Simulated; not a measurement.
# The band structure of tetragonal PbO monolayer in an electric field

Tetragonal PbO monolayer, with a = 4.014 Å in the plane. Calculated with the PBE functional (a plane-wave cutoff of 420 eV and 12 × 12 × 1 k-points). The field stands at right angles to the layer. Each panel has its zero at its own valence-band top.

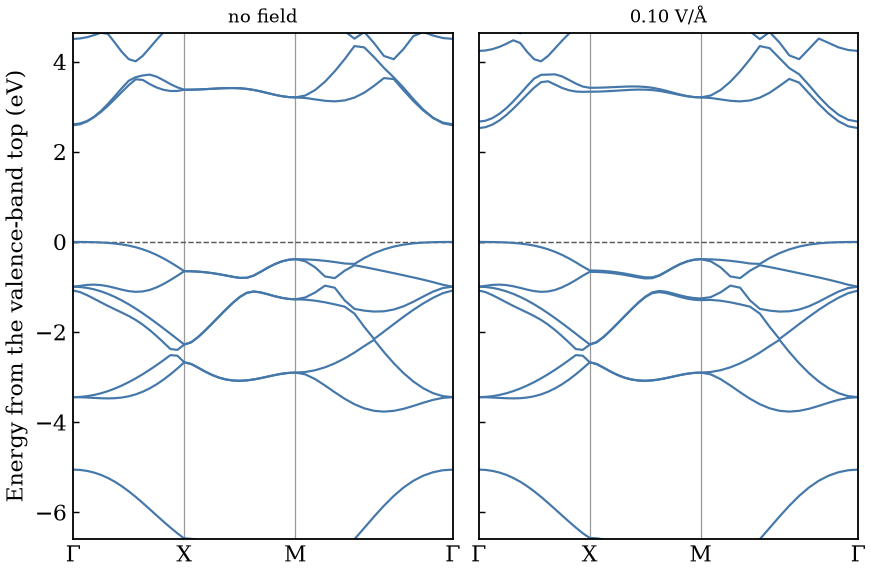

| field | gap on the path (eV) | smallest vertical gap (eV) | valence top | conduction bottom |
| --- | --- | --- | --- | --- |
| no field | 2.59 | 2.59 | Γ | Γ |
| 0.10 V/Å | 2.53 | 2.53 | Γ | Γ |

The gap on this path is largest with no field, 2.59 eV, and smallest with 0.10 V/Å, 2.53 eV. PBE as a rule gives too small a gap, so the measured one is probably larger. Spin–orbit coupling is left out.

Measured cost of the runs behind these results (PBE-D3(BJ), PbO, 4 atoms, k-mesh 12×12×1, cutoff 420 eV), all on 2 threads of Arm Neoverse V1, shared host:

| run | wall time |
| --- | --- |
| SCF, bands and DOS | 28 s |
| SCF and bands | 27 s |
